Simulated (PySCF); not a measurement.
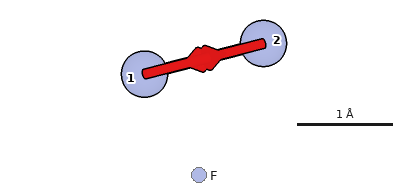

This is a relaxation of F$_{2}$. The starting structure is drawn; red arrows show the displacements, magnified 20 times. The two geometries are superimposed by the best rigid fit.

A ball-and-stick model, seen at a tilt.

The start comes from MMFF94s.

Level of theory: PySCF 2.14.0, density-fitted response routines, PBE0-D3(BJ)/def2-SVP geometry optimisation, gas phase. 

Question: What did the optimiser do to the structure, and how much energy did it gain?

Answer: The largest moves after the best rigid fit, 0.051 Å, are those of F1 and F2. Near-neighbour distances that change, for instance: F1–F2 1.480 → 1.377 Å. Over 5 geometry steps the energy falls by 0.177 eV.

The PBE0-D3(BJ)/def2-SVP geometry optimisation behind this (2 atoms in its input) took 1.9 s of wall time on one thread (processor not recorded).
